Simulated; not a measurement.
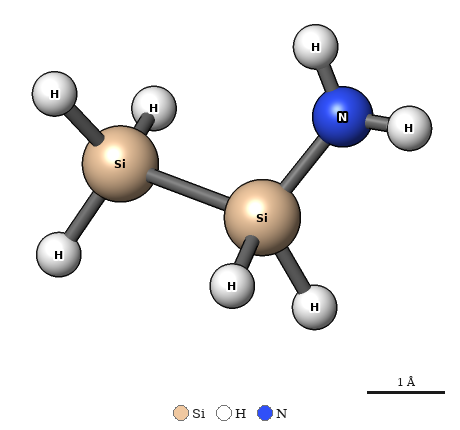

Starting structure of Si2NH7. A ball-and-stick model, seen at a tilt.

The run was meant to prepare an end point of a later path (reaction) calculation, from a guessed geometry; whether the relaxed structure still is that end point isn't judged here.

Level of theory: RHF/def2-SVP.

Input file:
```yaml
crystal:
  periodic: [false, false, false]
  atoms:
    - { symbol: Si, position_ang: [-0.048693, -0.091064, 0.171653] }
    - { symbol: H, position_ang: [-0.009019, -0.149388, 1.620648] }
    - { symbol: H, position_ang: [1.392879, 0.026822, 0.313017] }
    - { symbol: Si, position_ang: [-0.990962, 1.871551, -0.739831] }
    - { symbol: H, position_ang: [-2.479643, 1.826691, -0.664466] }
    - { symbol: H, position_ang: [-0.495886, 3.05911, 0.016243] }
    - { symbol: H, position_ang: [-0.60346, 2.022998, -2.173903] }
    - { symbol: "N", position_ang: [-0.710783, -1.50444, -0.56393] }
    - { symbol: H, position_ang: [-0.465497, -2.418219, -0.231847] }
    - { symbol: H, position_ang: [-0.949735, -1.524961, -1.536984] }
basis:
  gaussian: { orbitals: def2-SVP }
hamiltonian:
  xc: hf
relax:
  f_tol: 0.03
  max_steps: 50
```

Command:
```bash
dft run input.yaml --threads 1 --pin off --max-ram 2048MiB --backend cpu --events-out ev --progress --plain --runs-dir out
```

**Where does the relaxation end?**

The atom that moves furthest after the best rigid fit is H2 (0.36 Å). Largest moves by element: H 0.36 Å, N 0.07 Å, Si 0.07 Å. Near-neighbour distances that change, for instance: Si1–H3 1.453 → 1.491 Å, Si1–H2 1.451 → 1.484 Å, Si1–Si4 2.360 → 2.368 Å, Si4–H6 1.492 → 1.485 Å. Bond angles that change, for instance: H2–Si1–H3 83.0° → 106.4°, H2–Si1–N8 113.8° → 108.0°, H2–Si1–Si4 115.5° → 110.5°. Over 8 accepted moves (9 points after the start) the energy falls by 10.3 kcal/mol. The largest force component goes from 1.4 to 0.011 eV/Å. The line search rejected the trial step at point 2 of the run, counted from 0. The forces were under the threshold at step 6 (counted from 0), but the run went on from there.

Final geometry:

```xyz
10

Si   -0.0162   -0.0886    0.2281
H    -0.3653   -0.2041    1.6655
H     1.4671    0.0509    0.1650
Si   -0.9830    1.8614   -0.7044
H    -2.4458    1.8955   -0.4543
H    -0.3714    3.0806   -0.1165
H    -0.7603    1.8891   -2.1743
N    -0.6563   -1.4723   -0.5918
H    -0.5311   -2.3922   -0.2147
H    -0.6985   -1.5012   -1.5919
```

The end point in the same view:

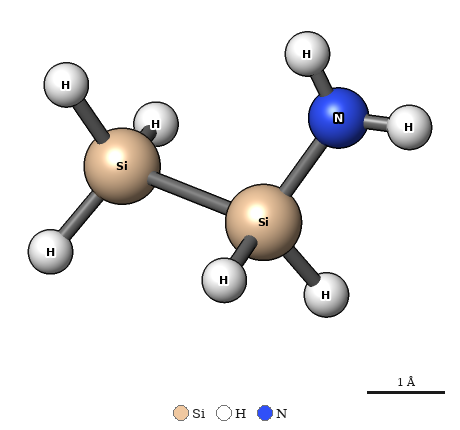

Limits of the set-up: Hartree-Fock leaves out electron correlation.

Timing: the run behind this (10 atoms in its input) took 12 s (wall time) on one thread of Arm Neoverse V2, with a peak memory of 0.14 GiB. The host was shared, so the time is rough. The program was a development build.
